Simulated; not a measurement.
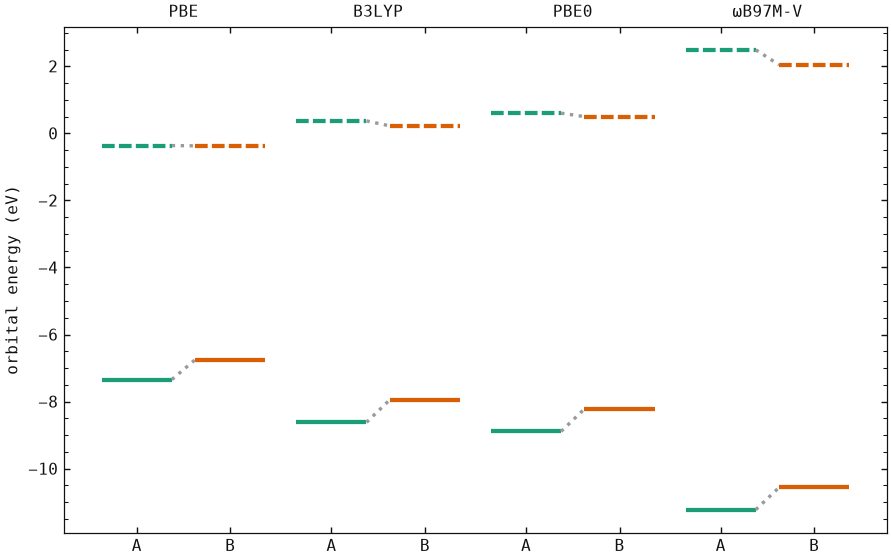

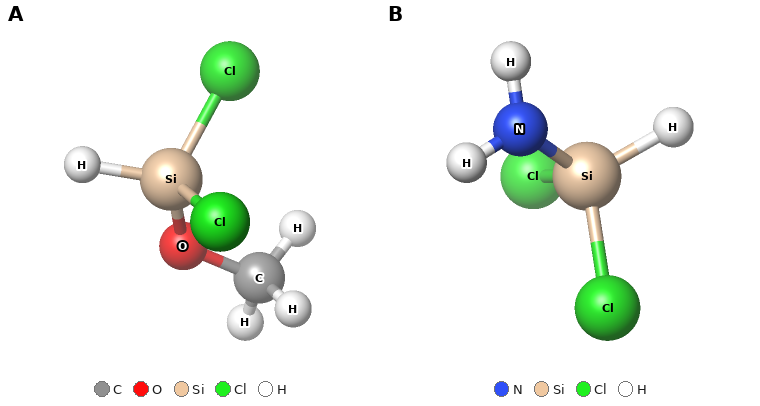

One change: A, CH₄Cl₂OSi (SMILES CO[SiH](Cl)Cl), becomes B, SiNH₃Cl₂ (SMILES N[SiH](Cl)Cl). CH₃O (bound through O) on Si is replaced by NH₂. HOMO (solid) and LUMO (dashed) computed in def2-TZVPP at PBE0-D4/def2-TZVP geometries, both minima by their frequencies, gas phase. Empty levels above zero depend strongly on the basis.

**What does the change do to HOMO and LUMO?**

PBE: the HOMO rises by 0.59 eV, the LUMO hardly moves, and the separation goes from 6.98 to 6.38 eV. B3LYP: the HOMO rises by 0.67 eV, the LUMO falls by 0.15 eV, and the separation goes from 8.99 to 8.17 eV. PBE0: the HOMO rises by 0.67 eV, the LUMO falls by 0.10 eV, and the separation goes from 9.49 to 8.72 eV. ωB97M-V: the HOMO rises by 0.66 eV, the LUMO falls by 0.45 eV, and the separation goes from 13.71 to 12.60 eV.

**Do the functionals agree on the effect?**

They agree on the direction for both levels; the HOMO shift lies between 0.59 and 0.67 eV and the LUMO shift between −0.45 and −0.01 eV, while the separations themselves differ by up to 6.7 eV between functionals.

Note: one conformer of each flexible molecule.
